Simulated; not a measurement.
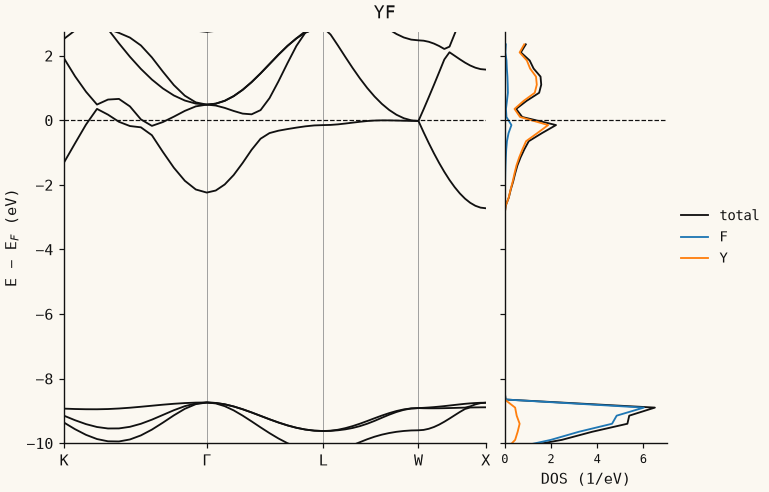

Band structure and density of states. Energies are counted from the Fermi level. The partial curves are projected on Löwdin-orthogonalised atomic shells.

The material is YF, space group Fm-3m, 2 atoms in the cell; a = 3.40 Å, b = 3.40 Å, c = 3.40 Å, α = 60.00°, β = 60.00°, γ = 60.00°.

Computed with an electronic-structure code: DFT with PBE, PAW plane waves, no spin polarisation, 12×12×12 k mesh, Fermi-Dirac smearing of 0.046 eV.

> Is there a gap at the Fermi level?

A metal: 2 bands cross the Fermi level along this path.

> What is the density of states at the Fermi level?

The density of states at the Fermi level isn't well fixed here: it changes fast, and within 0.3 eV it runs from 0.54 to 2.2 per eV and cell.

The structure was built from a prototype or by substitution, so it need not be a known phase. The cell is at 20 GPa in this functional.

Cost: the run behind this (2 atoms in its input) took 20 s of wall time on one thread (processor not recorded). The program was a development build.
